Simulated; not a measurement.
```sh
dft run in.yaml --threads 2 --pin off --events-out ev --progress --plain --max-ram 4352MiB
```

```yaml
crystal:
  periodic: [false, false, false]
  atoms:
    - {symbol: Al, position_ang: [0.947647, -1.175262, 0.544952]}
    - {symbol: B, position_ang: [-0.649598, -0.041923, 0.633401]}
    - {symbol: Zn, position_ang: [-0.075614, 1.393915, -0.746379]}
    - {symbol: H, position_ang: [-1.134654, -1.046178, 0.091957]}
    - {symbol: H, position_ang: [0.271115, 2.578296, -1.702504]}
    - {symbol: H, position_ang: [-1.234576, 0.447440, 1.552931]}
    - {symbol: H, position_ang: [1.865934, -2.159893, -0.316195]}
basis:
  gaussian: {orbitals: def2-TZVPP}
hamiltonian: {xc: {name: wB97M-V}}
```

What structure does this define?

It has 7 atoms: 1 aluminium, 1 boron, 4 hydrogen and 1 zinc (AlBH₄Zn). The point group is C1. Coordination, clear cases only: 1 Al bent; 1 Zn linear.

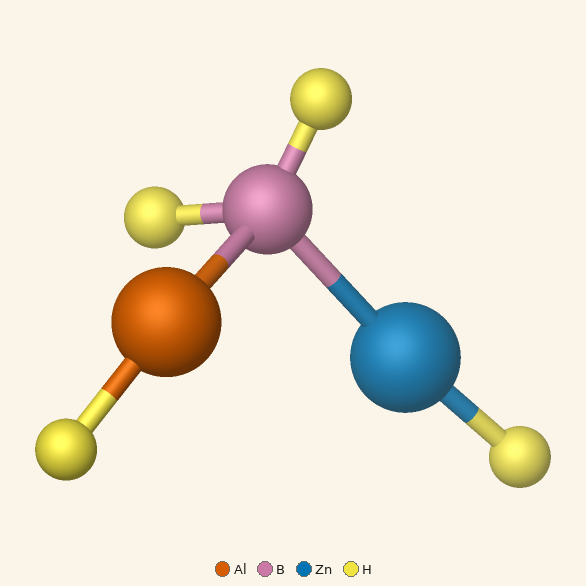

Time and hardware: the wB97M-V/def2-TZVPP run behind this (7 atoms in its input) took 13 s (wall time) on 2 threads of Arm Neoverse V1. The host was shared, and the program was a development build.
